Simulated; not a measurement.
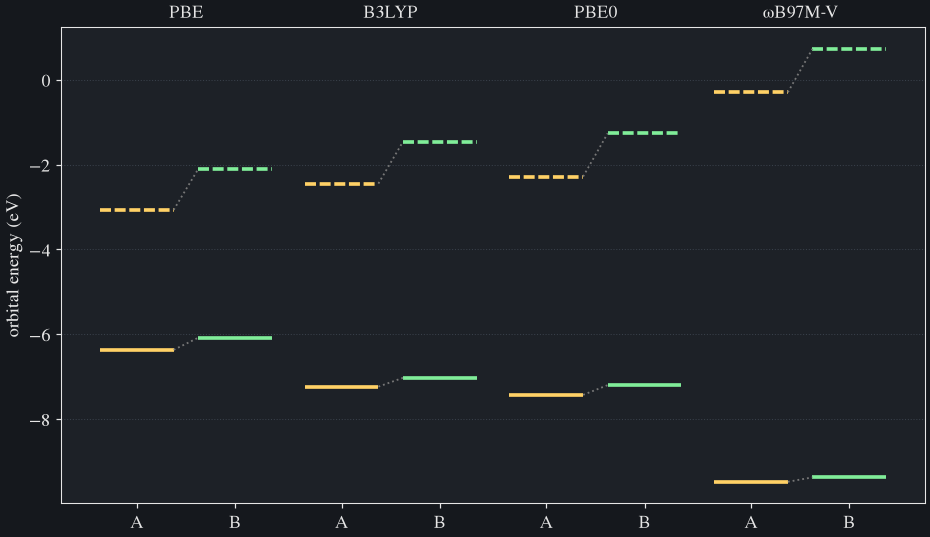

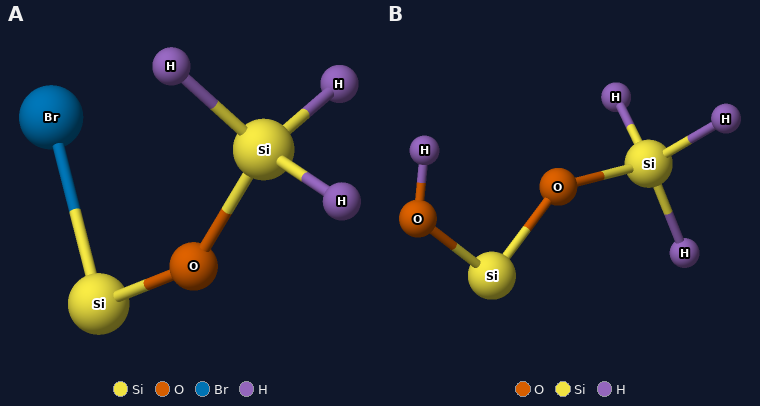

One change: A, Si₂H₃OBr (SMILES [SiH3]O[Si]Br), becomes B, Si₂H₄O₂ (SMILES O[Si]O[SiH3]). Br on Si is replaced by OH. HOMO (solid) and LUMO (dashed) computed in def2-TZVPP at PBE0-D4/def2-TZVP geometries, both minima by their frequencies, gas phase. Empty levels above zero depend strongly on the basis.

What does the change do to HOMO and LUMO?

PBE: the HOMO rises by 0.28 eV, the LUMO rises by 0.96 eV, and the separation goes from 3.30 to 3.98 eV. B3LYP: the HOMO rises by 0.21 eV, the LUMO rises by 0.99 eV, and the separation goes from 4.79 to 5.57 eV. PBE0: the HOMO rises by 0.23 eV, the LUMO rises by 1.02 eV, and the separation goes from 5.15 to 5.94 eV. ωB97M-V: the HOMO rises by 0.10 eV, the LUMO rises by 1.02 eV, and the separation goes from 9.18 to 10.10 eV.

Do the functionals agree on the effect?

They agree on the direction for both levels; the HOMO shift lies between 0.10 and 0.28 eV and the LUMO shift between 0.96 and 1.02 eV, while the separations themselves differ by up to 6.1 eV between functionals.

Known limits of this run: one conformer of each flexible molecule.
